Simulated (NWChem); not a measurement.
## CO: single-point calculation

- system: CO
- method: SVWN5/6-31G*, RKS (NWChem 7.3.0)

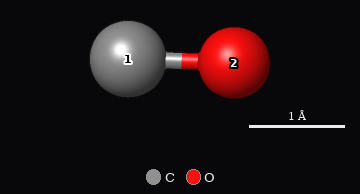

The input geometry (ball-and-stick view, seen at a tilt; atoms are numbered from 1 in the order of the input). Bond lengths as drawn: C–O 1.12 Å.

**Input file**
```
start a
title "CO"
memory 2200 mb
geometry units atomic noautosym nocenter noautoz
  C      1.19629112     4.72911522    -4.96036100
  O     -0.75284799     4.16008089    -5.57943528
end
basis spherical bse
  C library 6-31G*
  O library 6-31G*
end
dft
  xc slater vwn_5
  grid fine
  convergence energy 1e-08
  maxiter 100
  mulliken
  print low
end
task dft energy
```

Hardware: 1 thread of AMD EPYC (Zen 3), 16 GiB of memory available, shared host.

Command:
```bash
nwchem a.nw > a.out
```

**Output**
```
Northwest Computational Chemistry Package (NWChem) 7.3.0
             --------------------------------------------------------

           Job information
           ---------------

    nwchem branch   = 7.3.0
    use scalapack   = T
    input           = a.nw
    prefix          = a.
    data base       = ./a.db
    status          = startup
    nproc           =        1

           Memory information
           ------------------

    heap     =     72089594 doubles =      550.0 Mbytes
    stack    =     72089599 doubles =      550.0 Mbytes
    global   =    144179200 doubles =     1100.0 Mbytes (distinct from heap & stack)
    total    =    288358393 doubles =     2200.0 Mbytes
    verify   = yes
    hardfail = no

           Directory information
           ---------------------

  0 permanent = .
  0 scratch   = .

                                NWChem Input Module
                                -------------------

                                        CO
                                        --

                             Geometry "geometry" -> ""
                             -------------------------

 Output coordinates in a.u. (scale by  1.000000000 to convert to a.u.)

  No.       Tag          Charge          X              Y              Z
 ---- ---------------- ---------- -------------- -------------- --------------
    1 C                    6.0000     1.19629112     4.72911522    -4.96036100
    2 O                    8.0000    -0.75284799     4.16008089    -5.57943528

      Atomic Mass
      -----------

      C                 12.000000
      O                 15.994910

 Effective nuclear repulsion energy (a.u.)      22.6118545864

            Nuclear Dipole moment (a.u.)
            ----------------------------
        X                 Y               Z
 ---------------- ---------------- ----------------
     1.1549628000    61.6553384400   -74.3976482400

            XYZ format geometry
            -------------------
     2
 geometry
 C                     0.63305004     2.50254018    -2.62491019
 O                    -0.39839003     2.20142016    -2.95251021

 ==============================================================================
                                internuclear distances
 ------------------------------------------------------------------------------
       center one      |      center two      | atomic units |       a.u.
 ------------------------------------------------------------------------------
    2 O                |   1 C                |     2.12278  |     2.12278
 ------------------------------------------------------------------------------
                         number of included internuclear distances:          1
 ==============================================================================

                      Basis "ao basis" -> "" (spherical)
                      -----
  [basis functions not shown]

 Summary of "ao basis" -> "" (spherical)
 ------------------------------------------------------------------------------
       Tag                 Description            Shells   Functions and Types
 ---------------- ------------------------------  ------  ---------------------
 C                           6-31G*                  6       14   3s2p1d
 O                           6-31G*                  6       14   3s2p1d

                                 NWChem DFT Module
                                 -----------------

                                        CO

  Caching 1-el integrals
   Time after variat. SCF:      0.2

     ---------------------------------------------
      Total Density - Mulliken Population Analysis
     ---------------------------------------------

    Atom       Charge   Shell Charges
 -----------   ------   -------------------------------------------------------
    1 C    6     5.50   2.00  0.80  1.22  1.02  0.39  0.07
    2 O    8     8.50   2.00  0.96  2.99  0.86  1.66  0.02
   Time prior to 1st pass:      0.2

           Memory utilization after 1st SCF pass:
           Heap Space remaining (MW):       38.15            38152442
          Stack Space remaining (MW):       72.09            72089340

   convergence    iter        energy       DeltaE   RMS-Dens  Diis-err    time
 ---------------- ----- ----------------- --------- --------- ---------  ------
 d= 0,ls=0.0,diis     1   -112.3494596531 -1.35D+02  4.04D-02  5.72D-01     0.3
 d= 0,ls=0.0,diis     2   -111.9403923689  4.09D-01  3.02D-02  4.78D+00     0.4
 d= 0,ls=0.0,diis     3   -112.4048553600 -4.64D-01  3.52D-03  3.28D-02     0.5
 d= 0,ls=0.0,diis     4   -112.4074856532 -2.63D-03  1.44D-03  2.62D-03     0.6
 d= 0,ls=0.0,diis     5   -112.4078133103 -3.28D-04  1.12D-04  6.38D-06     0.7
 d= 0,ls=0.0,diis     6   -112.4078141799 -8.70D-07  1.04D-05  2.61D-07     0.8
 d= 0,ls=0.0,diis     7   -112.4078142028 -2.29D-08  1.91D-06  1.12D-08     0.9
 d= 0,ls=0.0,diis     8   -112.4078142040 -1.21D-09  1.80D-07  7.99D-11     1.0

         Total DFT energy =     -112.407814204029
      One electron energy =     -198.463169216529
           Coulomb energy =       76.438371127692
    Exchange-Corr. energy =      -12.994870701555
 Nuclear repulsion energy =       22.611854586363

 Numeric. integr. density =       14.000000023548

     Total iterative time =      0.8s

     ---------------------------------------------
      Total Density - Mulliken Population Analysis
     ---------------------------------------------

    Atom       Charge   Shell Charges
 -----------   ------   -------------------------------------------------------
    1 C    6     5.91   2.00  0.78  1.60  1.03  0.42  0.07
    2 O    8     8.09   2.00  0.94  2.86  0.86  1.42  0.03

     -------------------------------------------
      Total Density - Lowdin Population Analysis
     -------------------------------------------

    Atom       Charge   Shell Charges
 -----------   ------   -------------------------------------------------------
    1 C    6     6.05   1.99  0.70  1.51  0.87  0.83  0.14
    2 O    8     7.95   1.99  0.84  2.68  0.71  1.67  0.06

 Task  times  cpu:        0.9s     wall:        0.9s
 Total times  cpu:        1.0s     wall:        1.0s
```

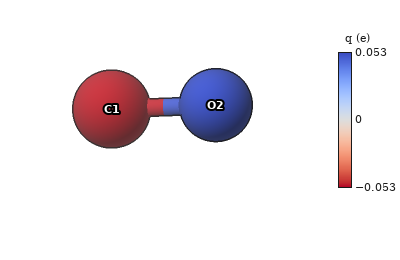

Löwdin charges, as the colour of each atom (ball-and-stick view, seen at a tilt; atoms are numbered from 1 in the order of the input). By element: C −0.05 and O +0.05 e.

**Summary**

```csv
quantity,value
outcome,converged
total energy,−112.407814 hartree
wall time,1.8 s
peak memory,0.1 GiB
```
